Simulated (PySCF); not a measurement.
# Single-point calculation, with input and output: ZnH2 (charge +1)

System: ZnH2, charge +1, multiplicity 2.
Method: wB97X-V/STO-3G, UKS (PySCF 2.14.0).

The geometry is that of the parent species in another charge or spin state. The geometry comes from this level: PBE0-D4/def2-TZVP.

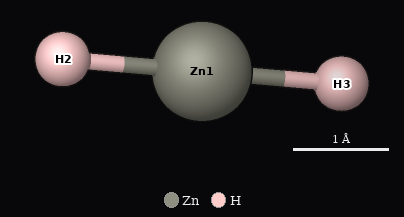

Figure 1. The input geometry (ball-and-stick view, seen at a tilt; atoms are numbered from 1 in the order of the input). Sticks mark near contacts.

Input (run.py)
```python
from pyscf import gto, dft

mol = gto.M(
    atom='''
Zn    -0.006992    -0.040818    -0.008315
H      1.116072     2.502375     0.879668
H     -1.129867    -2.584012    -0.896486
''',
    unit='bohr',
    spin=1,
    verbose=3,
    max_memory=1860,
    charge=1,
    basis='sto-3g',
)

myscf = dft.UKS(mol, xc='wb97x-v')
myscf.nlcgrids.level = 1
myscf.grids.level = 5
myscf.conv_tol = 1e-10
myscf.kernel()
if not myscf.converged:
    myscf = myscf.newton().run(myscf.mo_coeff, myscf.mo_occ)

e_tot = myscf.e_tot
print('E = %.10f Eh' % e_tot)
```

Command:
```bash
OMP_NUM_THREADS=1 python run.py
```

What the program printed
```
WARN: HOMO -0.101727828326841 >= LUMO -0.101727828326847

converged SCF energy = -1759.46345611919  <S^2> = 0.76787148  2S+1 = 2.0177923
E = -1759.4634561192 Eh
```

Results in brief

```csv
quantity,value
outcome,converged
total energy,−1759.463456 hartree
basis functions,20
⟨S²⟩,0.768
hardware,"1 thread of Arm Neoverse N1, 24 GiB of memory available, shared host"
wall time,40 s
peak memory,0.19 GiB
```

The record of the run, not the program, notes: dipole of an ion depends on the origin.
